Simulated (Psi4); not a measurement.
**Na2H3O+ (SMILES [OH3+].[Na][Na]): a first try and a second**

Wanted: the interaction energy of Na2H3O+, CAM-B3LYP/STO-3G (density fitting, counterpoise cp, fragments set).

The results are computed with Psi4 1.11.

## Step 1: Starting point

The species is Na2H3O+ (6 atoms), meant as a singlet with charge +1. SMILES: `[OH3+].[Na][Na]`.

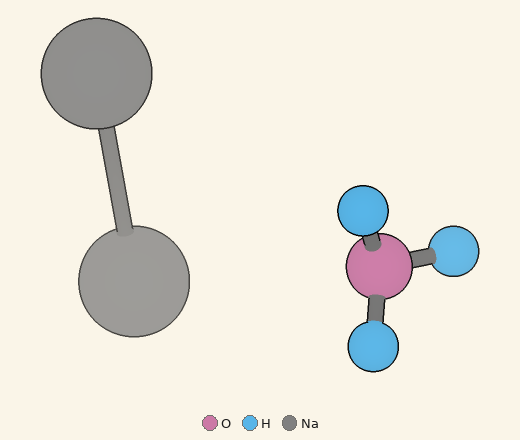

Viewed from a chosen angle; oxygen pink, hydrogen blue, sodium grey.

## Step 2: The input as first written

input.inp

```
memory 1.6 GB

molecule {
  1 1
  O      0.196050    -0.061020    -0.056900
  H      0.214230     0.919440     0.016470
  H     -0.413410    -0.366620    -0.765680
  H      0.003130    -0.491800     0.806120
  --
  0 1
  Na     4.143210     1.102310    -0.773480
  Na     3.377730    -1.382460    -1.627970
  symmetry c1
  no_reorient
  no_com
}

set basis STO-3G
set diis false
set scf_initial_accelerator none
set guess core
set maxiter 100

result, w = energy('cam-b3lyp', bsse_type='cp', return_wfn=True)
```

Launch:

```sh
$ psi4 -i input.inp -o input.out -n 1
```

input.out:

```text
Psi4 1.11 release

  //>>>>>>>>>>>>>>>>>>>>>>>>>>>>>>>>>>>//
  //   ManyBody Setup: N-Body Levels 2 //
  //<<<<<<<<<<<<<<<<<<<<<<<<<<<<<<<<<<<//

    Model chemistry "(auto)" (§A):          3
        Number of 1-body computations:      2 (nocp: 0, cp: 2, vmfc_compute: 0)
        Number of 2-body computations:      1 (nocp: 0, cp: 1, vmfc_compute: 0)
```

Wall time 26 s (1 thread of AMD EPYC 7B13 (Zen 3), shared host); peak memory 0.24 GiB.

## Step 3: What went wrong

The run stopped without converging.

The telling line is `psi4.driver.p4util.exceptions.SCFConvergenceError: Could not converge SCF`. The fault: the convergence aids are set badly. The sound input differs in these keys, not all of which need be the cause: diis at its default in place of no; scf initial accelerator at its default in place of none; starting guess at its default in place of core.

## Step 4: Second attempt

input.dat

```
memory 1600 MB

molecule geom {
  1 1
  O      0.196050    -0.061020    -0.056900
  H      0.214230     0.919440     0.016470
  H     -0.413410    -0.366620    -0.765680
  H      0.003130    -0.491800     0.806120
  --
  0 1
  Na     4.143210     1.102310    -0.773480
  Na     3.377730    -1.382460    -1.627970
  units angstrom
  symmetry c1
  no_reorient
  no_com
}

set {
  basis STO-3G
}

energy("cam-b3lyp", bsse_type='cp')
print_variables()
```

Launch:

```sh
$ psi4 -i input.dat -o output.dat -n 1
```

output.dat:

```text
[...]
  Running in c1 symmetry.
[...]
  Nuclear repulsion =   23.395910341719190
[...]
  Multiplicity = 1
[...]
  Nalpha       = 11
  Nbeta        = 11
[...]
    Number of basis functions: 26
[...]
   @DF-RKS iter   1:  -320.18631968622759   -6.91315e-01   3.87986e-03 DIIS/ADIIS
[...]
   @DF-RKS iter  17:  -395.90111673292137   -7.96863e-08   8.06224e-08 DIIS
[...]
    Orbital Energies [Eh]
    ---------------------
    Doubly Occupied:
       1A    -38.398787     2A    -38.394880     3A    -19.327237
       4A     -2.351002     5A     -2.347743     6A     -1.356069
       7A     -1.224623     8A     -1.224367     9A     -1.224323
      10A     -1.221185    11A     -1.220947    12A     -1.217089
      13A     -0.820761    14A     -0.820184    15A     -0.592163
      16A     -0.036778
[...]
  @DF-RKS Final Energy:  -395.90111673292137
   => Energetics <=
    Nuclear Repulsion Energy =             68.8207638281421765
    One-Electron Energy =                -686.3046698271477908
    Two-Electron Energy =                 250.0498419532906667
    DFT Exchange-Correlation Energy =     -28.4670526872063512
    Empirical Dispersion Energy =           0.0000000000000000
    VV10 Nonlocal Energy =                  0.0000000000000000
    Total Energy =                       -395.9011167329213663
[...]
 Multipole Moments:
 ------------------------------------------------------------------------------------
     Multipole            Electronic (a.u.)      Nuclear  (a.u.)        Total (a.u.)
 ------------------------------------------------------------------------------------
 L = 1.  Multiply by 2.5417464519 to convert [e a0] to [Debye]
 Dipole X            :       -155.5007313          158.9310505            3.4303192
 Dipole Y            :          6.5863997           -6.6306521           -0.0442524
 Dipole Z            :         49.5925342          -50.6715699           -1.0790356
 Magnitude           :                                                    3.5962990
[...]
```

It took 12 s on 1 thread of AMD EPYC 7B13 (Zen 3), shared host; peak memory 0.28 GiB.

## Step 5: What came out

At CAM-B3LYP/STO-3G (density fitting, counterpoise cp, fragments set):

| quantity | value |
| --- | --- |
| interaction energy | -149.57 kJ/mol |
